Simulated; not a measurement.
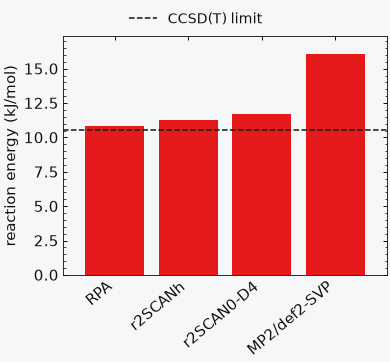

Electronic reaction energy of SiPNH₆ (N[SiH2]P) + CH₄S (CS) → CH₅PS (CSP) + SiNH₅ (N[SiH3]) (SMILES in brackets) at several levels (functionals in def2-TZVPP unless a basis is named), isolated molecules at PBE0-D4 triple-zeta geometries, minima by their frequencies, no zero-point or thermal terms. The line is frozen-core CCSD(T) at the basis limit (MP2 extrapolated from triple and quadruple zeta, plus CCSD(T) less MP2 in a smaller set). RPA holds a correlation term that converges slowly with the basis, so part of the distance to the limit is basis error. No dispersion term is added to r2SCANh. The distance of MP2/def2-SVP to the limit includes basis error.

**What range do the values span, the line included?**

From 10.5 kJ/mol (CCSD(T) limit) to 16.1 kJ/mol (MP2/def2-SVP).

**Give the values.**

```csv
level,kJ/mol,less CCSD(T) limit
RPA,10.8,0.3
r2SCANh,11.3,0.8
r2SCAN0-D4,11.7,1.2
MP2/def2-SVP,16.1,5.5
CCSD(T) limit,10.5,0.0
```
